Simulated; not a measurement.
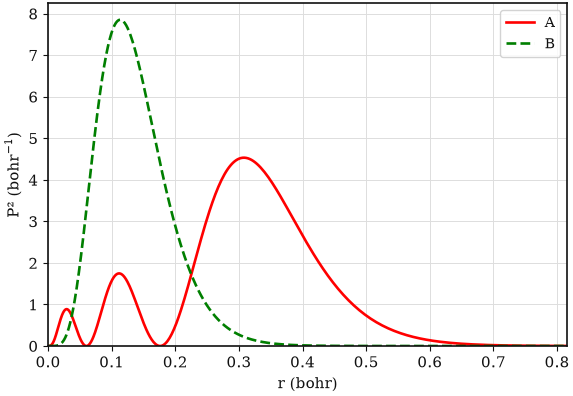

U⁴⁹⁺ (Z = 92, 43 electrons) in the configuration [Kr] 4d7. Computed with the in-house radial solver: scalar-relativistic Kohn-Sham, PBE, spin-unpolarised, spherical densities, point nucleus.

```
Z 92
configuration [Kr] 4d7 5s0 5p0 4f0
relativity scalar-relativistic
functional pbe,pbe
spin unpolarised
nucleus point
c 137.035999084
```

The plot shows the radial probability densities P² of 3d and 4p.

Which curve belongs to which orbital?

Answer. A is 4p; B is 3d. 3d: outer maximum at 0.113 bohr, ⟨r⟩ = 0.136 bohr, 0 nodes, eigenvalue −5938 eV; 4p: outer maximum at 0.308 bohr, ⟨r⟩ = 0.314 bohr, 2 nodes, eigenvalue −3131 eV.

The run behind this needed 0.2 s (wall time) on one thread (processor not recorded).
